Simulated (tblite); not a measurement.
**GaBNH4F (SMILES B[NH][GaH][F]): GFN2-xTB**

Wanted: a structure relaxation of GaBNH4F. 

The results are computed with tblite 0.8.0.

33 further runs of the same task are left out: 33 set aside as unsound or not needed.

### Step 1. The molecule

GaBNH4F: 8 atoms, total charge 0, spin state singlet. As SMILES, `B[NH][GaH][F]`. Geometry: a GFN2-xTB relaxation, a rough one for these elements and not checked as a minimum. This is one conformer, not always the lowest. The run starts from this shape.

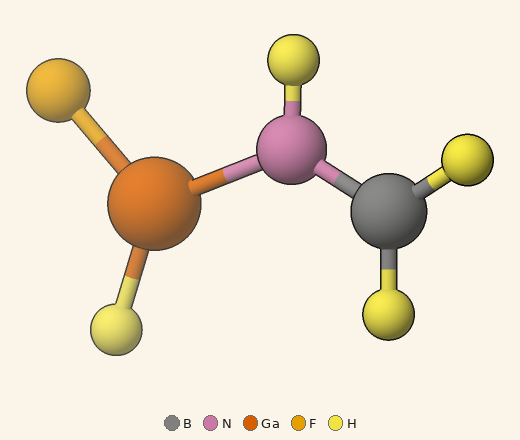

Viewed from a chosen angle; boron grey, nitrogen pink, gallium orange, fluorine amber, hydrogen yellow.

### Step 2. A geometry optimisation at GFN2-xTB

File input.xyz:

```xyz
8
start geometry
B      0.506800     1.389180    -0.343780
N      0.140200     0.289630     0.439490
Ga    -0.528370    -1.377150    -0.059390
F     -0.833780    -2.420840     1.304860
H      0.397610     1.303040    -1.508520
H      0.909720     2.361340     0.171870
H      0.241200     0.384070     1.448530
H     -0.833390    -1.929270    -1.453050
```

File job.py:

```python
"""GFN2-xTB geometry optimisation"""
import json
import numpy as np
from tblite.interface import Calculator
from tblite.interface import symbols_to_numbers
from scipy.optimize import minimize

symbols = list(map(str, np.loadtxt("input.xyz", skiprows=2, usecols=0, dtype=str, ndmin=1)))
numbers = np.array(symbols_to_numbers(symbols))
positions = np.loadtxt("input.xyz", skiprows=2, usecols=(1, 2, 3), ndmin=2) / 0.5291772

calc = Calculator("GFN2-xTB", numbers, positions, charge=0, uhf=0)
calc.set("verbosity", 0)
calc.set("accuracy", 0.01)
last, frames, energies, grads = [None], [], [], []

def fun(x):
    calc.update(x.reshape(-1, 3))
    last[0] = calc.singlepoint(last[0])
    return float(last[0].get('energy')), last[0].get('gradient').ravel()

def show(x):
    e, g = fun(x)
    frames.append(x.reshape(-1, 3).tolist())
    energies.append(e)
    grads.append(g.reshape(-1, 3).tolist())
    print(f"{len(energies) - 1:4d} {e:16.9f} {np.abs(g).max():12.3e} {np.linalg.norm(g):12.3e}")

print("step      energy/Eh       max grad     grad norm")
show(positions.ravel())
opt = minimize(fun, positions.ravel(), jac=True, method="BFGS", callback=show, options={"gtol": 3e-05, "maxiter": 500})
print("converged:", opt.success, "-", opt.message)
fun(opt.x)
wfn = last[0]
final = opt.x.reshape(-1, 3)
print("final geometry (angstrom)")
for s, p in zip(symbols, final * 0.529177210903):
    print(f"{s:<2} {p[0]:12.6f} {p[1]:12.6f} {p[2]:12.6f}")
print(f"Total energy: {wfn.get('energy') * 627.5095:.8f} kcal/mol")
eps = np.atleast_2d(wfn.get("orbital-energies")) * 27.211386
occ = np.atleast_2d(wfn.get("orbital-occupations"))
filled = occ.sum(axis=0) if eps.shape[0] == 1 else occ[0]
homo = np.nonzero(filled > 0.5)[0].max()
print("  MO   occupation   energy/eV")
for i in range(max(0, homo - 4), min(eps.shape[1], homo + 5)):
    print(f"{i + 1:4d} {filled[i]:10.4f} {eps[0, i]:12.4f}")
mu = wfn.get("dipole") * 2.541746
print(f"dipole: {np.linalg.norm(mu):.4f} D, components " + " ".join(f"{c:.4f}" for c in mu))
q = wfn.get("charges")
print("Charges:", " ".join(f"{s}{i + 1}={c:+.4f}" for i, (s, c) in enumerate(zip(symbols, q))))
out = {k: np.asarray(wfn.get(k)).tolist() for k in ("energy", "gradient", "charges", "dipole", "orbital-energies", "orbital-occupations")}
out.update(symbols=symbols, positions=(positions * 0.529177210903).tolist(), final=final.tolist(), frames=frames, step_energies=energies, grads=grads, success=bool(opt.success))
json.dump(out, open("results.json", "w"))
```

Started as:

```sh
$ python job.py
```

The log of the run:

```text
step      energy/Eh       max grad     grad norm
   0    -12.219071689    6.141e-05    1.410e-04
   1    -12.219071704    5.302e-05    8.824e-05
   2    -12.219071719    3.855e-05    8.149e-05
   3    -12.219071729    4.603e-05    9.373e-05
   4    -12.219071745    4.442e-05    9.128e-05
   5    -12.219071757    2.577e-05    6.404e-05
converged: True - Optimization terminated successfully.
final geometry (angstrom)
B      0.506567     1.389159    -0.343825
N      0.139700     0.289685     0.439454
Ga    -0.528353    -1.377228    -0.059349
F     -0.833765    -2.420683     1.304718
H      0.397781     1.303118    -1.508455
H      0.909798     2.361198     0.171899
H      0.241563     0.384066     1.448514
H     -0.833301    -1.929316    -1.452946
Total energy: -7667.58360887 kcal/mol
  MO   occupation   energy/eV
   7     2.0000     -13.3124
   8     2.0000     -12.9073
   9     2.0000     -12.2906
  10     2.0000     -11.8971
  11     2.0000     -11.3082
  12     0.0000      -7.3429
  13     0.0000      -5.8862
  14     0.0000      -4.3553
  15     0.0000      -1.8962
dipole: 1.3476 D, components 0.1938 0.7136 -1.1266
Charges: B1=+0.2460 N2=-0.2876 Ga3=+0.2476 F4=-0.2690 H5=-0.0917 H6=-0.0916 H7=+0.2036 H8=+0.0427
```

It took 1.6 s on 1 thread of Intel Xeon at 2.50GHz (Skylake/Cascade Lake), shared host; peak memory 0.081 GiB.

Steps, from the record of the run:

```
step  energy from the first frame kept (eV)  largest force (eV/Å)
   0                                 0.0000                0.0043
   1                                 0.0000                0.0028
   2                                 0.0000                0.0026
   3                                 0.0000                0.0026
   4                                 0.0000                0.0023
   5                                 0.0000                0.0016
```

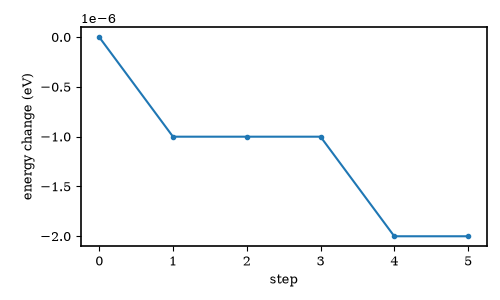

Energy along the run.

### Step 3. Results

At GFN2-xTB:

```
               quantity         value
total energy at the end  -12.21907 Eh
          dipole moment        1.35 D
            HOMO energy     -11.31 eV
            LUMO energy      -7.34 eV
          HOMO–LUMO gap       3.97 eV
```

At the final geometry: Bond lengths: B1–N2 1.399 Å, N2–Ga3 1.864 Å, Ga3–F4 1.744 Å, B1–H5 1.173 Å, B1–H6 1.172 Å, N2–H7 1.019 Å, Ga3–H8 1.530 Å. Angles: B1–N2–Ga3 130.3°, N2–Ga3–F4 112.9°, B1–N2–H7 117.1°, Ga3–N2–H7 112.6°, N2–B1–H5 118.3°, N2–B1–H6 119.7°, N2–Ga3–H8 129.6°, F4–Ga3–H8 117.5°, H5–B1–H6 122.0°. The optimisation took 5 steps and changed the energy by -0.000 eV.
